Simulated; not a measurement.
# MoSe2/WS2: the cell at several levels of theory, part 2 of 2

The system is a MoSe2/WS2 bilayer, stacking AB', a generated structure that needn't be the ground state.

Plane waves.

## Step 3: r2SCAN+rVV10: cell and atoms

Start: the result of step 2.

File input.yaml:

```yaml
crystal:
  lattice:
    - [3.2137739172, 0.0, 0.0]
    - [-1.6068869586, 2.7832098543, 0.0]
    - [0.0, 0.0, 44.1502933648]
  atoms:
    - { symbol: Mo, position: [0.3333333333, 0.6666666667, 0.2399775354] }
    - { symbol: Se, position: [0.6666666667, 0.3333333333, 0.2784568479] }
    - { symbol: Se, position: [0.6666666667, 0.3333333333, 0.2014835998] }
    - { symbol: W, position: [0.0, 0.0, 0.3942100553] }
    - { symbol: S, position: [0.6666666667, 0.3333333333, 0.4294742458] }
    - { symbol: S, position: [0.6666666667, 0.3333333333, 0.3589898301] }
  periodic: [true, true, false]
kpoints:
  mp_grid: { grid: [12, 12, 1] }
hamiltonian:
  xc: r2scan
  dispersion: rvv10
scf:
  occupations: { method: fermi_dirac, width: 0.02 }
relax:
  f_tol: 0.005
  cell: {}
```

Run with:

```
dft run input.yaml --threads 4 --pin off --max-ram 5529MiB --backend cpu --events-out ev --progress --plain --runs-dir out
```

The program printed, shortened:

```text
Warning: RAYON_NUM_THREADS=4 ignored (pool sized by the plan → 4); use --threads N
[...]
Pseudopotentials: kind: paw
Pseudopotential: Mo, paw, valence charge 14, recommended cutoff 500 eV (meta_gga), Mo.paw
Pseudopotential: Se, paw, valence charge 16, recommended cutoff 500 eV (meta_gga), Se.paw
Pseudopotential: W, paw, valence charge 14, recommended cutoff 500 eV (meta_gga), W.paw
Pseudopotential: S, paw, valence charge 6, recommended cutoff 500 eV (meta_gga), S.paw
Functional definition: r2SCAN+rVV10
[...]
Crystal: 6 atoms, lattice volume = 394.907 Å³
Basis set: ecut = 500 eV, 9947 PW (Γ), exchange–correlation on 108×108×1440 points (64 copies of the dense FFT grid, shifted against one another)
Bands: 44, of which v1, the nominal top of the filled ones, is band 36 counted from 1 (35 counted from 0)
Symmetry: 6 space group operations
[...]
       -0.000000      -0.000000       0.000000
  P = ½ c Tr σ = 0.0052 N/m
--- Relaxed structure (6 steps of the walk, 5 accepted, 1 SCFs on fresh bases) ---
  F+E_penalty+E_count = -28129.42575846 eV   max|allowed force component| = 1.068e-3 eV/Å   (the final SCF, on the basis selected at the relaxed cell)
  cell:  # Å, volume = 399.1179 Å³
    - [3.230862524188644, 2.249708504249169e-34, 1.16807350022453e-81]
    - [-1.615431262094322, 2.798009022082481, 6.235224175491324e-81]
    - [1.6046800128252968e-80, 1.0817451293891939e-79, 44.1502933648]
  atoms:
    - { symbol: Mo, position: [0.33333333333333337, 0.6666666666666666, 0.23791903803846928] }
    - { symbol: Se, position: [0.6666666666666665, 0.33333333333333326, 0.2760491455248408] }
    - { symbol: Se, position: [0.6666666666666665, 0.33333333333333326, 0.19981315823768958] }
    - { symbol: W, position: [8.778665224766524e-18, -8.635067969019556e-17, 0.3962721709152526] }
    - { symbol: S, position: [0.6666666666666665, 0.33333333333333326, 0.43120119750867986] }
    - { symbol: S, position: [0.6666666666666665, 0.33333333333333326, 0.36133740407506804] }
```

It took 2.9 min on 4 threads of Arm Neoverse V2, shared host; peak memory 1.9 GiB.

The steps:

| step | energy change (meV/atom) | largest force (eV/Å) | area (Å²/atom) |
| --- | --- | --- | --- |
| 1 | 0.0 | 0.2287 | 1.491 |
| 2* | 2.3 | 0.3893 | 1.532 |
| 3 | -2.7 | 0.0164 | 1.506 |
| 4 | -2.7 | 0.0132 | 1.507 |
| 5 | -2.7 | 0.0051 | 1.507 |
| 6 | -2.7 | 0.0011 | 1.507 |
| 7 | -2.7 | 0.0011 | 1.507 |

A star marks a trial step that the optimiser took back.

The table lists every geometry solved, with passes on a fresh basis, whose energies don't compare exactly with the rows above.

```
                       before   after    change
                a (Å)   3.214   3.231   +0.53 %
       area (Å²/atom)   1.491   1.507   +1.07 %
shortest distance (Å)   2.421   2.420   -0.03 %
        thickness (Å)  10.066  10.216  +0.150 Å
```

## Step 4: Relaxation with PBE-D4

Changes to input.yaml since step 3:

```diff
@@ -16,4 +16,4 @@
 hamiltonian:
-  xc: r2scan
-  dispersion: rvv10
+  xc: pbe
+  dispersion: d4
 scf:
```

Run with:

```
dft run input.yaml --threads 4 --pin off --max-ram 5529MiB --backend cpu --events-out ev --progress --plain --runs-dir out
```

The program printed, shortened:

```text
Warning: RAYON_NUM_THREADS=4 ignored (pool sized by the plan → 4); use --threads N
[...]
[... 6 set-up lines as earlier in the session ...]
[...]
Crystal: 6 atoms, lattice volume = 394.907 Å³
Basis set: ecut = 420 eV, 7839 PW (Γ), exchange–correlation on 48×48×600 points (8 copies of the dense FFT grid, shifted against one another)
Bands: 44, of which v1, the nominal top of the filled ones, is band 36 counted from 1 (35 counted from 0)
[... 1 set-up line as earlier in the session ...]
Space group: P3m1 (ITA 156), of the structure as read, at distance tolerance 7.3e-5 Å
[...]
        0.000000       0.000000       0.000000
  P = ½ c Tr σ = 0.0165 N/m
--- Relaxed structure (3 steps of the walk, 2 accepted, 1 SCFs on fresh bases) ---
  F+E_penalty+E_count = -28089.87432136 eV   max|allowed force component| = 1.930e-3 eV/Å   (the final SCF, on the basis selected at the relaxed cell)
  cell:  # Å, volume = 394.8856 Å³
    - [3.2136868022083025, 0.0, -8.561996958860884e-84]
    - [-1.6068434011041512, 2.7831344105191667, 1.6844824995708215e-84]
    - [-1.1762329499910782e-82, -4.1188752641045826e-83, 44.1502933648]
  atoms:
    - { symbol: Mo, position: [0.33333333333333337, 0.6666666666666666, 0.23962724900819848] }
    - { symbol: Se, position: [0.6666666666666666, 0.3333333333333333, 0.27810419458031344] }
    - { symbol: Se, position: [0.6666666666666666, 0.3333333333333333, 0.20115265317024283] }
    - { symbol: W, position: [7.035607958864058e-18, -8.635067969019558e-17, 0.3945579199099478] }
    - { symbol: S, position: [0.6666666666666666, 0.3333333333333333, 0.4298101087227943] }
    - { symbol: S, position: [0.6666666666666666, 0.3333333333333333, 0.35933998890850294] }
```

Wall time 33 s (4 threads of Arm Neoverse V2, shared host); peak memory 0.9 GiB.

Ionic steps:

| step | energy change (meV/atom) | largest force (eV/Å) | area (Å²/atom) |
| --- | --- | --- | --- |
| 1 | 0.0 | 0.0153 | 1.491 |
| 2* | 0.1 | 0.0364 | 1.492 |
| 3 | 0.0 | 0.0019 | 1.491 |
| 4 | 0.0 | 0.0019 | 1.491 |

A star marks a trial step that the optimiser took back.

The table lists every geometry solved, with passes on a fresh basis, whose energies don't compare exactly with the rows above.

|  | before | after | change |
| --- | --- | --- | --- |
| a (Å) | 3.214 | 3.214 | -0.00 % |
| area (Å²/atom) | 1.491 | 1.491 | -0.01 % |
| shortest distance (Å) | 2.421 | 2.421 | -0.00 % |
| thickness (Å) | 10.066 | 10.095 | +0.029 Å |

## Step 5: Results

The summary covers parts 1 to 2.

| level | a (Å) | area (Å²/atom) | SCF geometries |
| --- | --- | --- | --- |
| PBE-D3(BJ) | 3.214 | 1.491 | 9 |
| r2SCAN+rVV10 | 3.231 | 1.507 | 7 |
| PBE-D4 | 3.214 | 1.491 | 4 |

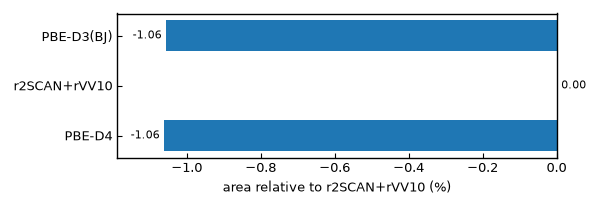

Relaxed area of each level against r2SCAN+rVV10.

The first relaxation changed the area by -22.0 % from the start. The area spreads over 1.1 % between the levels.
